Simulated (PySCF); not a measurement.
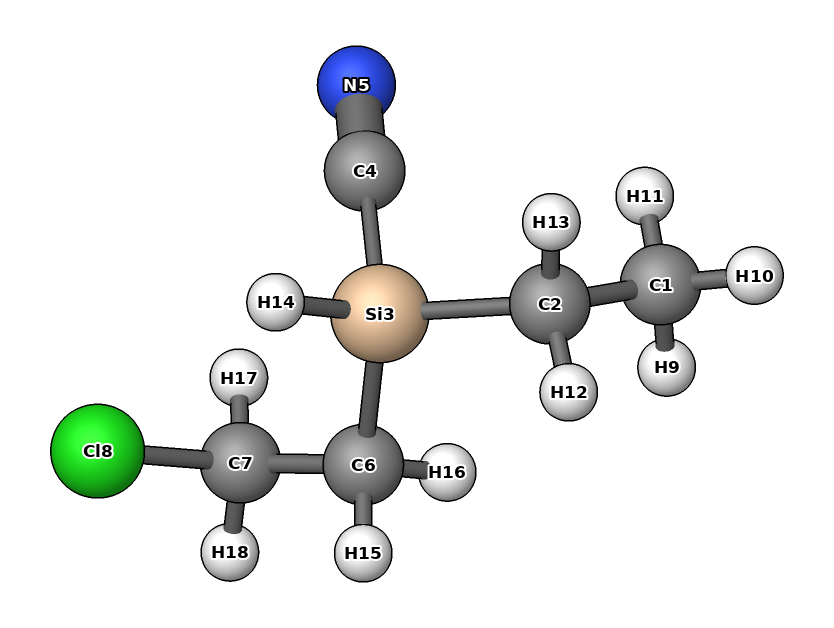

The thickness of each stick grows with its Mayer bond order. The computed structure is the end point of a GFN2-xTB optimisation. No frequency run is at hand to confirm it as a minimum. Computed with PBE0/pcSseg-1 (PySCF 2.14.0).

Which bond between heavy atoms has the highest Mayer bond order?

Answer. C4–N5, 2.92, at a length of 1.146 Å.

Which bond between heavy atoms has the lowest Mayer bond order?

Answer. Si3–C4, 0.78, at 1.874 Å.

List the Mayer bond orders of C1–C2, C2–Si3, Si3–C4, Si3–C6, C4–N5, C6–C7, C7–Cl8 (bonds between heavy atoms, one of each equivalent set).

| bond | Mayer order | length (Å) |
| --- | --- | --- |
| C1–C2 | 1.05 | 1.527 |
| C2–Si3 | 0.93 | 1.906 |
| Si3–C4 | 0.78 | 1.874 |
| Si3–C6 | 0.91 | 1.913 |
| C4–N5 | 2.92 | 1.146 |
| C6–C7 | 1.04 | 1.516 |
| C7–Cl8 | 0.98 | 1.783 |

The geometry is semi-empirical. Around Si such bond lengths and angles can be off by a tenth of an ångström or more and by several degrees, and values that hang on the shape move with them.

The PBE0/pcSseg-1 NMR shielding run behind this (18 atoms in its input) took 63 s on one thread of Arm Neoverse N1, with a peak memory of 0.9 GiB. The host was shared with other jobs, which can slow a run.
